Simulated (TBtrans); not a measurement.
# Conductance against thickness: layers of KF(001) between Na(100) leads

Runs of layers of KF(001) between Na(100) leads, by PBE in SIESTA and TBtrans, DZP basis; each point is a run of its own. The atoms stand where they were built, without relaxation. Both spins are treated alike. The vertical scale is logarithmic.

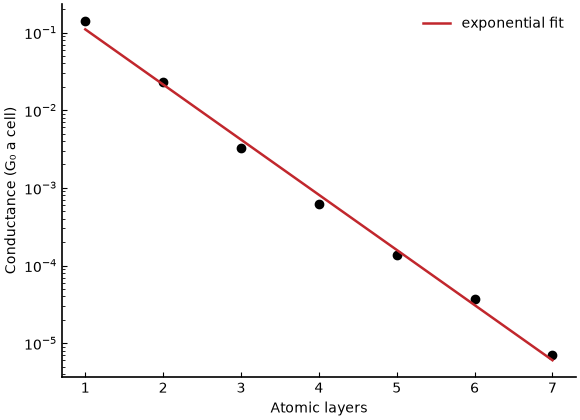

The conductance falls by a factor e for every 0.61 layers, which is a decay of β = 1.63 per layer.

| Atomic layers | Conductance (G₀ a cell) |
| --- | --- |
| 1 | 0.140 |
| 2 | 0.0233 |
| 3 | 0.00330 |
| 4 | 0.000617 |
| 5 | 0.000137 |
| 6 | 3.75 × 10⁻⁵ |
| 7 | 6.97 × 10⁻⁶ |

Unless a measurement is named, the values are calculated.

Wall times in the study that this comes from, which may hold more runs than are used here (TBtrans, transmission, PBE, k-mesh 6×6×2, basis DZP, transverse mesh 12×12), all on 4 MPI ranks of Arm Neoverse V2, shared host:

| formula | atoms | wall time |
| --- | --- | --- |
| KNa13F | 15 | 6.6 s |
| KNa6F | 16 | 6.8 s |
| K3Na13F3 | 19 | 7.4 s |
| KNa3F | 20 | 7.7 s |
| K5Na13F5 | 23 | 8.5 s |
| KNa2F | 24 | 9 s |
| K7Na13F7 | 27 | 10 s |

Each time is that of one step. Some steps read the files of earlier runs, which need not all be listed here.
